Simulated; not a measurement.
# A look at 88B₂O₃–12MgO (mol %) glass

An 88B₂O₃–12MgO (mol %) glass at 2.10 g/cm³. 116 atoms were held at 3000 K as a melt, then quenched to 300 K at 50 K/ps, with Guillot and Sator's pair potential (2007) with the boron terms of Wang and co-workers (2018). After that the atoms were relaxed with PBE in the fixed cell. The frame is the periodic cell; solids at its faces reach over the edge.

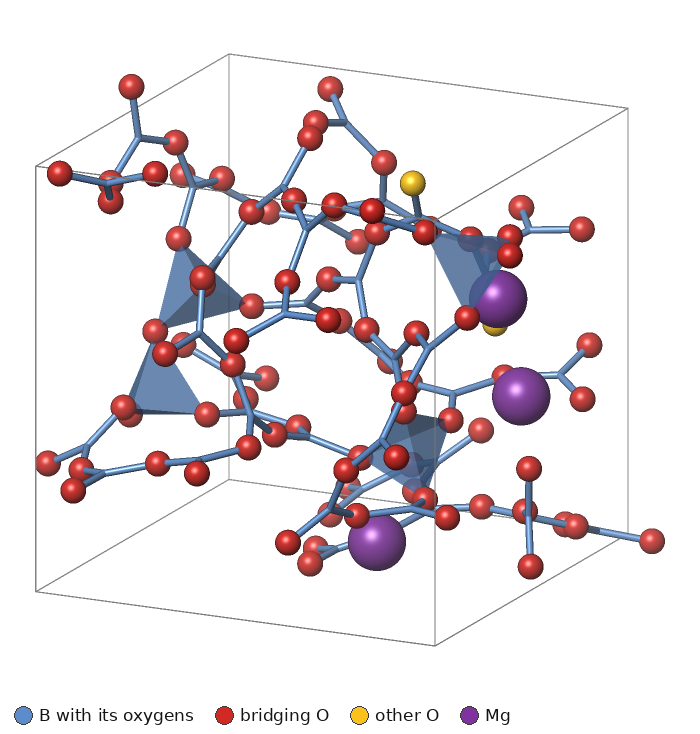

Each solid has a B atom inside and that atom's oxygens at its corners; atoms with fewer than four oxygens are drawn with sticks. 67 of the 69 oxygens (red) bridge: they belong to two or more such atoms. The other 2 (yellow) don't. Neighbouring groups share one corner each, never an edge. Real B₂O₃ glass holds many flat rings of three boron atoms (boroxol rings); in this cell there are none.

Unless a measurement is named, the values are calculated.

Cost of the run (relaxation of atoms, PBE, Mg3B44O69, 116 atoms, k-mesh 1×1×1, cutoff 420 eV): 2.1 min of wall time on 4 threads of Intel Xeon Platinum 8375C at 2.90GHz (Ice Lake), shared host.
